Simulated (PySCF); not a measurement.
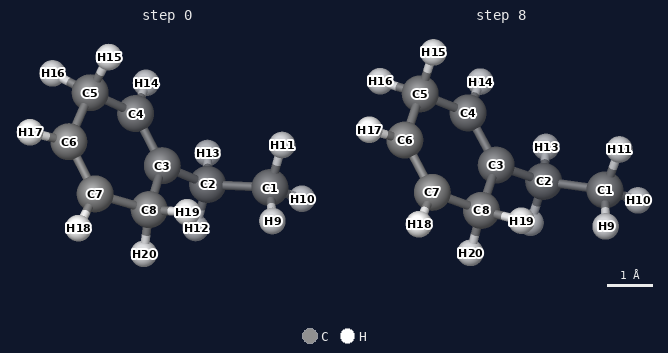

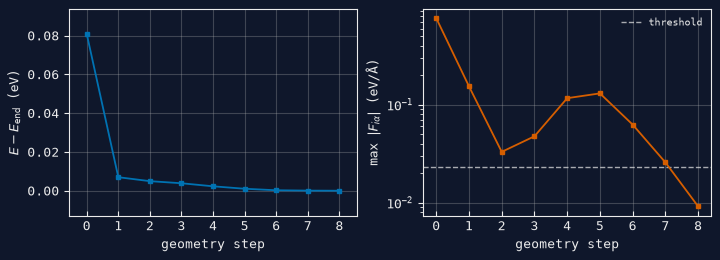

First and last geometry of a relaxation of C$_{8}$H$_{12}$, with the history of the run. Style: ball-and-stick. Shown at a tilt.

The start comes from GFN2-xTB.

Theory: PySCF, PBE0-D3(BJ)/def2-SVP geometry optimisation, gas phase. 

**What do the curves and the structures tell?**

It converged. The atom that moves furthest after the best rigid fit is H15 (0.29 Å). Largest moves by element: H 0.29 Å, C 0.11 Å. Near-neighbour distances that change, for instance: C3–C4 1.324 → 1.340 Å, C6–C7 1.320 → 1.335 Å, C4–H14 1.082 → 1.096 Å, C6–H17 1.082 → 1.095 Å. Among the angles between lasting bonds that change: H19–C8–H20 106.5° → 104.0°, C1–C2–C3 112.1° → 114.3°. The energy falls by 0.081 eV in 8 geometry steps. Largest force component: 0.77 eV/Å at the start, 0.0092 eV/Å at the end. The run took about 3 core-minutes on a shared host.

```json
{"step": "0", "E − E(0), eV": "0.0000", "largest force component, eV/Å": "0.7655"}
{"step": "1", "E − E(0), eV": "-0.0739", "largest force component, eV/Å": "0.1541"}
{"step": "2", "E − E(0), eV": "-0.0760", "largest force component, eV/Å": "0.0330"}
{"step": "3", "E − E(0), eV": "-0.0770", "largest force component, eV/Å": "0.0476"}
{"step": "4", "E − E(0), eV": "-0.0786", "largest force component, eV/Å": "0.1167"}
{"step": "5", "E − E(0), eV": "-0.0799", "largest force component, eV/Å": "0.1306"}
{"step": "6", "E − E(0), eV": "-0.0807", "largest force component, eV/Å": "0.0626"}
{"step": "7", "E − E(0), eV": "-0.0808", "largest force component, eV/Å": "0.0258"}
{"step": "8", "E − E(0), eV": "-0.0809", "largest force component, eV/Å": "0.0092"}
```
